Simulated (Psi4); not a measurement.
# ROHF/def2-SVPD (density fitting, core potential) run of SnH3O2 (SMILES [OH][SnH][OH])

Aim: the energy change on altering one bond length of SnH3O2 at ROHF/def2-SVPD (density fitting, core potential), from 2 runs. 

Program for the calculation: Psi4 1.11.

6 further runs of the same task are left out: 5 that didn't finish, 1 set aside as unsound or not needed.

**1. The structure to begin with**

The species is SnH3O2 (6 atoms), meant as a doublet with charge 0. SMILES: `[OH][SnH][OH]`. Geometry: relaxed at PBE0-D4/def2-TZVP. This is one conformer, not always the lowest.

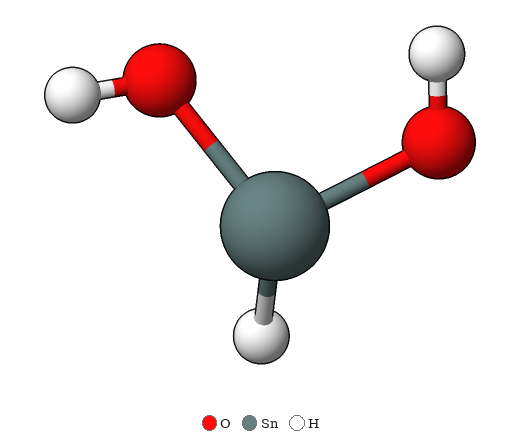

Viewed from a chosen angle; oxygen red, tin teal, hydrogen white.

**2. A single-point energy at ROHF/def2-SVPD (density fitting, core potential)**

calc.py

```python
import psi4

psi4.set_memory(1600000000)
psi4.set_num_threads(1)
psi4.core.set_output_file('run.log', False)

mol = psi4.geometry("""
0 2
O     -2.35894512    -1.29389548    -0.44106208
Sn     0.78801579     0.57164215    -1.20866883
O      2.67188377    -0.07237651     1.92128455
H     -3.49977278    -1.48041145    -1.83983735
H      0.24301878     3.82877410    -1.17975602
H      2.23497909    -1.67429735     2.66092336
units bohr
symmetry c1
""")

psi4.set_options({
    'basis': 'def2-SVPD',
    'reference': 'rohf',
})

result, w = psi4.energy('hf', return_wfn=True)
print('E =', round(result, 9))
for k, v in sorted(psi4.core.scalar_variables().items()):
    print(f'{k:45s} {v:18.10f}')
```

Started as:

```sh
$ python calc.py
```

run.log:

```text
=> Loading Basis Set <=

    Name: DEF2-SVPD
    Role: ORBITAL
    Keyword: BASIS

    !!!  WARNING: ECP capability is in beta. Please check occupations closely.  !!!

         ---------------------------------------------------------
                                   SCF
                             ROHF Reference
                        1 Threads,   1525 MiB Core
         ---------------------------------------------------------

  ==> Geometry <==

    Molecular point group: c1
    Full point group: C1

    Geometry (in Bohr), charge = 0, multiplicity = 2:

       Center              X                  Y                   Z               Mass
    ------------   -----------------  -----------------  -----------------  -----------------
         O           -2.994520520814    -1.599656275795     0.343930342735    15.994914619570
         SN           0.152440389186     0.265881354205    -0.423676407265   119.902201630000
         O            2.036308369186    -0.378137305795     2.706276972735    15.994914619570
         H           -4.135348180814    -1.786172245795    -1.054844927265     1.007825032230
         H           -0.392556620814     3.523013304205    -0.394763597265     1.007825032230
         H            1.599403689186    -1.980058145795     3.445915782735     1.007825032230

  Running in c1 symmetry.

  Rotational constants: A =      0.34900  B =      0.20477  C =      0.13411 [cm^-1]
  Rotational constants: A =  10462.70943  B =   6138.82233  C =   4020.52490 [MHz]
  Nuclear repulsion =  136.297544404421785

  Charge       = 0
  Multiplicity = 2
  Electrons    = 41
  Nalpha       = 21
  Nbeta        = 20

  ==> Algorithm <==

  SCF Algorithm Type is DF.
  DIIS enabled.
  MOM disabled.
  Fractional occupation disabled.
  Guess Type is SAD.
  Energy threshold   = 1.00e-06
  Density threshold  = 1.00e-06
  Integral threshold = 1.00e-12

  ==> Primary Basis <==

  Basis Set: DEF2-SVPD
    Blend: DEF2-SVPD
    Number of shells: 42
    Number of basis functions: 102
    Number of Cartesian functions: 109
    Spherical Harmonics?: true
    Max angular momentum: 2

  Core potential: DEF2-SVPD
    Number of shells: 4
    Number of ECP primitives: 18
    Number of ECP core electrons: 28
    Max angular momentum: 3

   => Loading Basis Set <=

    Name: (DEF2-SVPD AUX)
    Role: JKFIT
    Keyword: DF_BASIS_SCF

  ==> Integral Setup <==

  DFHelper Memory: AOs need 0.037 GiB; user supplied 1.118 GiB.
  SCF_SUBTYPE=INCORE selected. In-core MEM_DF algorithm will be used.
  Using in-core AOs.

  ==> MemDFJK: Density-Fitted J/K Matrices <==

    J tasked:                   Yes
    K tasked:                   Yes
    wK tasked:                   No
    Memory [MiB]:              1144
    Algorithm:                 Core
    Schwarz Cutoff:           1E-12
    Mask sparsity (%):       0.3460
    Fitting Condition:        1E-10

   => Auxiliary Basis Set <=

  Basis Set: (DEF2-SVPD AUX)
    Blend: DEF2-UNIVERSAL-JKFIT
    Number of shells: 114
    Number of basis functions: 426
    Number of Cartesian functions: 555
    Spherical Harmonics?: true
    Max angular momentum: 5

  Minimum eigenvalue in the overlap matrix is 6.6374407585E-04.
  Reciprocal condition number of the overlap matrix is 9.7095834275E-05.
    Using symmetric orthogonalization.

  ==> Pre-Iterations <==

  SCF Guess: Superposition of Atomic Densities via on-the-fly atomic UHF (no occupation information).

   -------------------------
    Irrep   Nso     Nmo
   -------------------------
     A        102     102
   -------------------------
    Total     102     102
   -------------------------

  ==> Iterations <==

                           Total Energy        Delta E     RMS |[F,P]|

   @DF-ROHF iter SAD:  -362.53060924868169   -3.62531e+02   0.00000e+00
   @DF-ROHF iter   1:  -364.45166523354447   -1.92106e+00   5.45656e-03 DIIS
   @DF-ROHF iter   2:  -364.55684816966499   -1.05183e-01   4.31867e-03 DIIS
   @DF-ROHF iter   3:  -364.70151799145373   -1.44670e-01   4.00755e-04 DIIS
   @DF-ROHF iter   4:  -364.70330262530223   -1.78463e-03   1.10392e-04 DIIS
   @DF-ROHF iter   5:  -364.70357114534801   -2.68520e-04   3.02070e-05 DIIS
   @DF-ROHF iter   6:  -364.70360099053278   -2.98452e-05   8.24530e-06 DIIS
   @DF-ROHF iter   7:  -364.70360342116072   -2.43063e-06   3.38751e-06 DIIS
   @DF-ROHF iter   8:  -364.70360366348405   -2.42323e-07   1.48227e-06 DIIS
   @DF-ROHF iter   9:  -364.70360370385839   -4.03743e-08   3.42577e-07 DIIS
  Energy and wave function converged.

  ==> Post-Iterations <==

    Orbital Energies [Eh]
    ---------------------

    Doubly Occupied:

       1A    -20.552357     2A    -20.545758     3A     -5.897653
       4A     -4.088061     5A     -4.087191     6A     -4.086182
       7A     -1.383829     8A     -1.368345     9A     -1.352711
      10A     -1.351761    11A     -1.350630    12A     -1.273159
      13A     -1.245816    14A     -0.699088    15A     -0.647443
      16A     -0.571736    17A     -0.516195    18A     -0.498790
      19A     -0.489371    20A     -0.471063

    Singly Occupied:

      21A     -0.170422

    Virtual:

      22A      0.065277    23A      0.075899    24A      0.090428
      25A      0.126674    26A      0.140064    27A      0.154783
      28A      0.164783    29A      0.172597    30A      0.187614
      31A      0.208751    32A      0.216098    33A      0.233934
      34A      0.244504    35A      0.262768    36A      0.270180
      37A      0.280746    38A      0.306228    39A      0.323002
      40A      0.364193    41A      0.378306    42A      0.390893
      43A      0.412943    44A      0.419750    45A      0.434758
      46A      0.457184    47A      0.466482    48A      0.495145
      49A      0.517180    50A      0.529178    51A      0.551245
      52A      0.565674    53A      0.574225    54A      0.616357
      55A      0.623463    56A      0.687272    57A      0.706374
      58A      0.725973    59A      0.744293    60A      0.777234
      61A      0.812912    62A      0.833686    63A      0.851973
      64A      0.861467    65A      0.885287    66A      0.931977
      67A      0.960297    68A      0.978852    69A      1.129894
      70A      1.276718    71A      1.345452    72A      1.486547
      73A      1.514691    74A      1.618973    75A      1.694795
      76A      1.885601    77A      1.905062    78A      1.953026
      79A      1.974551    80A      2.002163    81A      2.024226
      82A      2.050897    83A      2.096659    84A      2.194182
      85A      2.235992    86A      2.293469    87A      2.639792
      88A      2.651748    89A      3.219714    90A      3.233043
      91A      3.244640    92A      3.281330    93A      3.415646
      94A      3.422508    95A      3.426134    96A      3.435211
      97A      4.284288    98A      4.300324    99A     15.565688
     100A     16.486227   101A     16.570575   102A     52.926975

    Final Occupation by Irrep:
              A
    DOCC [    20 ]
    SOCC [     1 ]
    NA   [    21 ]
    NB   [    20 ]

  @DF-ROHF Final Energy:  -364.70360370385839

   => Energetics <=

    Nuclear Repulsion Energy =            136.2975444044217852
    One-Electron Energy =                -856.6953258056589675
    Two-Electron Energy =                 355.6941776973787910
    Total Energy =                       -364.7036037038583345

Computation Completed

Properties will be evaluated at   0.000000,   0.000000,   0.000000 [a0]

Properties computed using the SCF density matrix

 Multipole Moments:

 ------------------------------------------------------------------------------------
     Multipole            Electronic (a.u.)      Nuclear  (a.u.)        Total (a.u.)
 ------------------------------------------------------------------------------------

 L = 1.  Multiply by 2.5417464519 to convert [e a0] to [Debye]
 Dipole X            :          7.0813959           -7.2405098           -0.1591139
 Dipole Y            :         10.1192315          -10.2161759           -0.0969444
 Dipole Z            :        -18.2701375           17.0770848           -1.1930527
 Magnitude           :                                                    1.2075141

 ------------------------------------------------------------------------------------

	total time  =          2 seconds =       0.03 minutes
```

The script printed:

```text
E = -364.703603704
CURRENT ENERGY                                   -364.7036037039
CURRENT REFERENCE ENERGY                         -364.7036037039
DD SOLVATION ENERGY                                 0.0000000000
HF KINETIC ENERGY                                 233.6294015799
HF POTENTIAL ENERGY                              -598.3330052838
HF TOTAL ENERGY                                  -364.7036037039
HF VIRIAL RATIO                                     2.5610347038
NUCLEAR REPULSION ENERGY                          136.2975444044
ONE-ELECTRON ENERGY                              -856.6953258057
PCM POLARIZATION ENERGY                             0.0000000000
PE ENERGY                                           0.0000000000
SCF ITERATION ENERGY                             -364.7036037039
SCF ITERATIONS                                      9.0000000000
SCF TOTAL ENERGY                                 -364.7036037039
TWO-ELECTRON ENERGY                               355.6941776974
```

Run time: 2.7 s. Hardware: 1 thread of AMD EPYC 7B13 (Zen 3), shared host; peak memory 0.21 GiB.

**3. The distorted shape at the same level**

calc.in

```
memory 1600 mb

molecule m {
  0 2
  O
  Sn 1 r2
  O 2 r3 1 a3
  H 1 r4 2 a4 3 d4
  H 2 r5 1 a5 4 d5
  H 3 r6 2 a6 5 d6

  r2 = 1.978076
  r3 = 2.3556
  a3 = 99.65029
  r4 = 0.960256
  a4 = 114.97879
  d4 = -170.37311
  r5 = 1.747629
  a5 = 110.57794
  d5 = 80.22687
  r6 = 0.961895
  a6 = 111.9792
  d6 = 144.70044
  symmetry c1
}

set globals {
  basis def2-SVPD
  reference rohf
}

E, wfn = energy("hf", return_wfn=True)
print_variables()
```

Started as:

```sh
$ psi4 -i calc.in -o calc.out -n 1
```

calc.out:

```text
Psi4 1.11 release

   => Loading Basis Set <=

    Name: DEF2-SVPD
    Role: ORBITAL
    Keyword: BASIS

    !!!  WARNING: ECP capability is in beta. Please check occupations closely.  !!!

         ---------------------------------------------------------
                                   SCF
                             ROHF Reference
                        1 Threads,   1525 MiB Core
         ---------------------------------------------------------

  ==> Geometry <==

    Molecular point group: c1
    Full point group: C1

    Geometry (in Angstrom), charge = 0, multiplicity = 2:

       Center              X                  Y                   Z               Mass
    ------------   -----------------  -----------------  -----------------  -----------------
         O            0.006155835901     0.248909579156    -1.801128986839    15.994914619570
         SN           0.006155835901     0.248909579156     0.176947013161   119.902201630000
         O            0.006155835901    -2.073356984821     0.571825938701    15.994914619570
         H            0.151720409641     1.107089440286    -2.206628513791     1.007825032230
         H           -1.537070762609     0.792366058396     0.791205787999     1.007825032230
         H            0.457587708908    -2.557234423472    -0.126252767049     1.007825032230

  Running in c1 symmetry.

  Rotational constants: A =      0.31040  B =      0.16390  C =      0.11075 [cm^-1]
  Rotational constants: A =   9305.56508  B =   4913.61607  C =   3320.29910 [MHz]
  Nuclear repulsion =  126.328288243544435

  Charge       = 0
  Multiplicity = 2
  Electrons    = 41
  Nalpha       = 21
  Nbeta        = 20

  ==> Algorithm <==

  SCF Algorithm Type is DF.
  DIIS enabled.
  MOM disabled.
  Fractional occupation disabled.
  Guess Type is SAD.
  Energy threshold   = 1.00e-06
  Density threshold  = 1.00e-06
  Integral threshold = 1.00e-12

  ==> Primary Basis <==

  Basis Set: DEF2-SVPD
    Blend: DEF2-SVPD
    Number of shells: 42
    Number of basis functions: 102
    Number of Cartesian functions: 109
    Spherical Harmonics?: true
    Max angular momentum: 2

  Core potential: DEF2-SVPD
    Number of shells: 4
    Number of ECP primitives: 18
    Number of ECP core electrons: 28
    Max angular momentum: 3

   => Loading Basis Set <=

    Name: (DEF2-SVPD AUX)
    Role: JKFIT
    Keyword: DF_BASIS_SCF

  ==> Integral Setup <==

  DFHelper Memory: AOs need 0.037 GiB; user supplied 1.118 GiB.
  SCF_SUBTYPE=INCORE selected. In-core MEM_DF algorithm will be used.
  Using in-core AOs.

  ==> MemDFJK: Density-Fitted J/K Matrices <==

    J tasked:                   Yes
    K tasked:                   Yes
    wK tasked:                   No
    Memory [MiB]:              1144
    Algorithm:                 Core
    Schwarz Cutoff:           1E-12
    Mask sparsity (%):       0.6151
    Fitting Condition:        1E-10

   => Auxiliary Basis Set <=

  Basis Set: (DEF2-SVPD AUX)
    Blend: DEF2-UNIVERSAL-JKFIT
    Number of shells: 114
    Number of basis functions: 426
    Number of Cartesian functions: 555
    Spherical Harmonics?: true
    Max angular momentum: 5

  Minimum eigenvalue in the overlap matrix is 7.6410966057E-04.
  Reciprocal condition number of the overlap matrix is 1.1900098781E-04.
    Using symmetric orthogonalization.

  ==> Pre-Iterations <==

  SCF Guess: Superposition of Atomic Densities via on-the-fly atomic UHF (no occupation information).

   -------------------------
    Irrep   Nso     Nmo
   -------------------------
     A        102     102
   -------------------------
    Total     102     102
   -------------------------

  ==> Iterations <==

                           Total Energy        Delta E     RMS |[F,P]|

   @DF-ROHF iter SAD:  -362.38989701373850   -3.62390e+02   0.00000e+00
   @DF-ROHF iter   1:  -364.40357709785724   -2.01368e+00   5.46100e-03 DIIS
   @DF-ROHF iter   2:  -364.43261847842462   -2.90414e-02   5.28610e-03 DIIS
   @DF-ROHF iter   3:  -364.66030168492432   -2.27683e-01   7.26233e-04 DIIS
   @DF-ROHF iter   4:  -364.66582094138016   -5.51926e-03   2.77787e-04 DIIS
   @DF-ROHF iter   5:  -364.66720490204591   -1.38396e-03   1.16965e-04 DIIS
   @DF-ROHF iter   6:  -364.66756938131567   -3.64479e-04   4.03042e-05 DIIS
   @DF-ROHF iter   7:  -364.66762370116504   -5.43198e-05   1.23393e-05 DIIS
   @DF-ROHF iter   8:  -364.66763086339023   -7.16223e-06   4.22734e-06 DIIS
   @DF-ROHF iter   9:  -364.66763179021171   -9.26821e-07   1.30317e-06 DIIS
   @DF-ROHF iter  10:  -364.66763186706396   -7.68522e-08   3.86760e-07 DIIS
  Energy and wave function converged.

  ==> Post-Iterations <==

    Orbital Energies [Eh]
    ---------------------

    Doubly Occupied:

       1A    -20.568112     2A    -20.517618     3A     -5.923291
       4A     -4.112985     5A     -4.112371     6A     -4.110843
       7A     -1.398445     8A     -1.379249     9A     -1.376787
      10A     -1.374960    11A     -1.374317    12A     -1.277645
      13A     -1.209628    14A     -0.696131    15A     -0.613015
      16A     -0.570732    17A     -0.520323    18A     -0.496524
      19A     -0.440649    20A     -0.436206

    Singly Occupied:

      21A     -0.194499

    Virtual:

      22A      0.045960    23A      0.069834    24A      0.074481
      25A      0.117658    26A      0.142006    27A      0.147133
      28A      0.160331    29A      0.163614    30A      0.185404
      31A      0.192141    32A      0.216030    33A      0.223618
      34A      0.238005    35A      0.254728    36A      0.267244
      37A      0.275061    38A      0.301837    39A      0.316880
      40A      0.356369    41A      0.364898    42A      0.388557
      43A      0.406118    44A      0.419421    45A      0.430683
      46A      0.434978    47A      0.458957    48A      0.476354
      49A      0.503137    50A      0.526142    51A      0.547506
      52A      0.549916    53A      0.573949    54A      0.595867
      55A      0.611185    56A      0.663620    57A      0.698901
      58A      0.723136    59A      0.736216    60A      0.767754
      61A      0.791732    62A      0.815043    63A      0.836573
      64A      0.843643    65A      0.868462    66A      0.883594
      67A      0.929411    68A      0.975025    69A      1.084868
      70A      1.282031    71A      1.314353    72A      1.478257
      73A      1.513194    74A      1.612855    75A      1.684294
      76A      1.795544    77A      1.918963    78A      1.924001
      79A      1.949074    80A      1.955808    81A      1.978576
      82A      2.046884    83A      2.070860    84A      2.163295
      85A      2.204948    86A      2.263349    87A      2.625429
      88A      2.676364    89A      3.206752    90A      3.228260
      91A      3.283675    92A      3.313848    93A      3.403205
      94A      3.408420    95A      3.476167    96A      3.487845
      97A      4.272308    98A      4.334990    99A     15.459784
     100A     16.084135   101A     16.391991   102A     52.762241

    Final Occupation by Irrep:
              A
    DOCC [    20 ]
    SOCC [     1 ]
    NA   [    21 ]
    NB   [    20 ]

  @DF-ROHF Final Energy:  -364.66763186706396

   => Energetics <=

    Nuclear Repulsion Energy =            126.3282882435444350
    One-Electron Energy =                -836.5975096224417484
    Two-Electron Energy =                 345.6015895118333674
    Total Energy =                       -364.6676318670639603

Computation Completed

Properties will be evaluated at   0.000000,   0.000000,   0.000000 [a0]

Properties computed using the SCF density matrix

 Multipole Moments:

 ------------------------------------------------------------------------------------
     Multipole            Electronic (a.u.)      Nuclear  (a.u.)        Total (a.u.)
 ------------------------------------------------------------------------------------

 L = 1.  Multiply by 2.5417464519 to convert [e a0] to [Debye]
 Dipole X            :          1.7498516           -1.3111692            0.4386824
 Dipole Y            :         20.3903345          -18.4765089            1.9138256
 Dipole Z            :         14.0682072          -14.1413225           -0.0731153
 Magnitude           :                                                    1.9648197

 ------------------------------------------------------------------------------------

	total time  =          2 seconds =       0.03 minutes

  Variable Map:
  ----------------------------------------------------------------------------
  "CURRENT ENERGY"           =>    -364.667631867064
  "CURRENT REFERENCE ENERGY" =>    -364.667631867064
  "DD SOLVATION ENERGY"      =>       0.000000000000
  "HF KINETIC ENERGY"        =>     233.304392958709
  "HF POTENTIAL ENERGY"      =>    -597.972024825773
  "HF TOTAL ENERGY"          =>    -364.667631867064
  "HF VIRIAL RATIO"          =>       2.563055145437
  "NUCLEAR REPULSION ENERGY" =>     126.328288243544
  "ONE-ELECTRON ENERGY"      =>    -836.597509622442
  "PCM POLARIZATION ENERGY"  =>       0.000000000000
  "PE ENERGY"                =>       0.000000000000
  "SCF ITERATION ENERGY"     =>    -364.667631867064
  "SCF ITERATIONS"           =>      10.000000000000
  "SCF TOTAL ENERGY"         =>    -364.667631867064
  "TWO-ELECTRON ENERGY"      =>     345.601589511833

  Array Variable Map:
  ----------------------------------------------------------------------------
  "CURRENT DIPOLE"           =>       0.438682355823 ... -0.073115283998 1 by 3
  "SCF DIPOLE"               =>       0.438682355823 ... -0.073115283998 1 by 3
  "SCF TOTAL ENERGIES"       =>    -362.389897013739 ... -364.667631867064 1 by 11

    Psi4 run time: 0:00:01.92
```

Wall time 3.3 s (1 thread of AMD EPYC 7B13 (Zen 3), shared host); peak memory 0.21 GiB.

**4. Results**

Level: ROHF/def2-SVPD (density fitting, core potential).

| quantity | value |
| --- | --- |
| first shape: total energy | -364.70360 Eh |
| first shape: dipole moment | 3.07 D |
| distorted shape: total energy | -364.66763 Eh |
| distorted shape: dipole moment | 4.99 D |
| energy change with the Sn2–O3 bond stretched from 1.963 to 2.356 Å | 0.979 eV |

With the Sn2–O3 bond stretched from 1.963 to 2.356 Å the energy rises by 0.98 eV (22.6 kcal/mol). The first shape isn't relaxed at this level, so the change isn't measured from a minimum.
